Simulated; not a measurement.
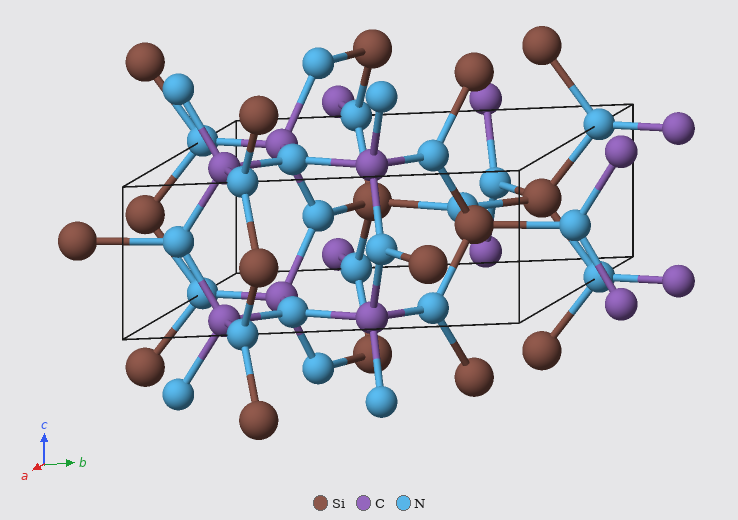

A ball-and-stick rendering, viewed slightly off an axis. Lines trace the edges of the conventional unit cell. Atoms just outside the outline that bond to atoms inside are added.

Si3C3N8, space group P-6 (No. 174), a = 7.042 Å, b = 7.042 Å, c = 2.668 Å, α = 90.00°, β = 90.00°, γ = 120.00°. The cell started as a structure type filled with these elements by a generator (whether the compound takes this form wasn't checked). Earlier steps of the study may have refined or changed the cell and positions. The program was used for an electronic-structure calculation on it.

This one geometry was computed with an electronic-structure code (DFT, plane waves, PAW) at four levels of theory: PBE0, PBE, r2SCAN and HSE06. It was relaxed beforehand with r2SCAN.

**Which level gives the highest pressure at this volume, and what does that say about its equilibrium volume?**

Highest: PBE (5.7 GPa), which points to the largest equilibrium volume. Lowest, with the smallest volume: PBE0 (-3.2 GPa) and HSE06 (-3.1 GPa). Levels within 0.5 GPa of each other can't be told apart.

**How does the band gap change with the level of theory?**

PBE: a gap of 2.29 eV, indirect; r2SCAN: a gap of 2.67 eV, indirect; HSE06: a gap of 3.78 eV, indirect; PBE0: a gap of 4.55 eV, indirect.

**Collect the results in a table.**

| level | cutoff (eV) | k-mesh of the run's cell | gap (eV) | pressure (GPa) |
| --- | --- | --- | --- | --- |
| PBE0 | 420 | 3×3×6 | 4.55 | -3.2 |
| PBE | 420 | 6×6×10 | 2.29 | 5.7 |
| r2SCAN | 500 | 6×6×10 | 2.67 | 0.0 |
| HSE06 | 420 | 3×3×6 | 3.78 | -3.1 |

Gaps are taken on the k-mesh, the band path or extra points of each run.

Wall times with 14 atoms in the input: PBE band structure, 40 s; r2SCAN single point, 43 s; PBE0 single point, 59 s; HSE06 single point, 2.5 min. They ran on one NVIDIA H100 GPU, with 2 threads of AMD EPYC 7R13 (Zen 3). Each time covers all that its run computed. The hosts were shared, and the program was a development build.
